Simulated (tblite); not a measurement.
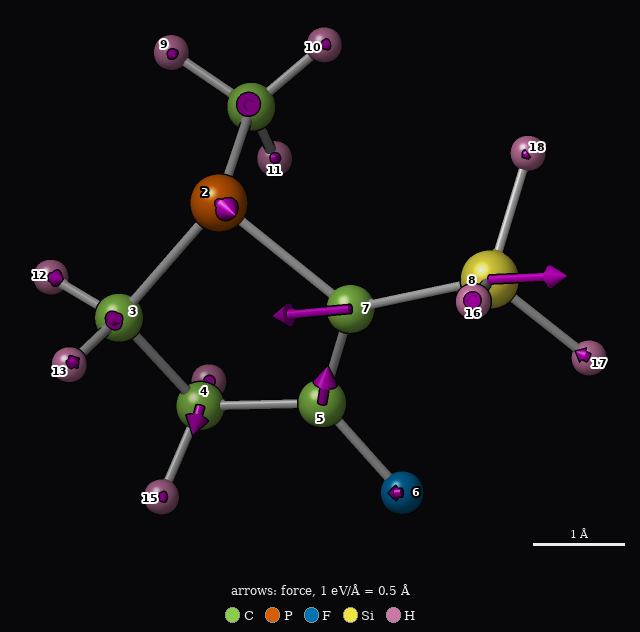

Starting geometry of C₅H₁₀FPSi with the computed forces as purple arrows. Style: ball-and-stick. Shown at a tilt.

All numbers below come from GFN2-xTB geometry optimisation, gas phase (tblite 0.8.0). 

Is this structure relaxed? If not, where do the atoms go?

It isn't relaxed: the largest force vector, on Si atoms, is 2.05 eV/Å. The final displacements have little in common with the starting forces (cosine between the two patterns 0.21). The largest move after the best rigid fit is that of an H atom, 0.16 Å. Largest moves by element: H 0.16 Å, F 0.08 Å, C 0.07 Å, P 0.07 Å, Si 0.06 Å. Among the contacts that change: C–Si 1.819 → 1.881 Å, C–P 1.875 → 1.834 Å, C–P 1.829 → 1.858 Å, H–Si 1.491 → 1.464 Å. Among the angles between lasting bonds that change: C–C–F 119.7° → 115.7°, H–Si–H 107.3° → 110.6°, H–Si–H 108.5° → 111.6°. The energy falls by 3.43 kcal/mol in 58 geometry steps. The run took 0.37 s on 1 thread of Arm Neoverse V2 (shared host).
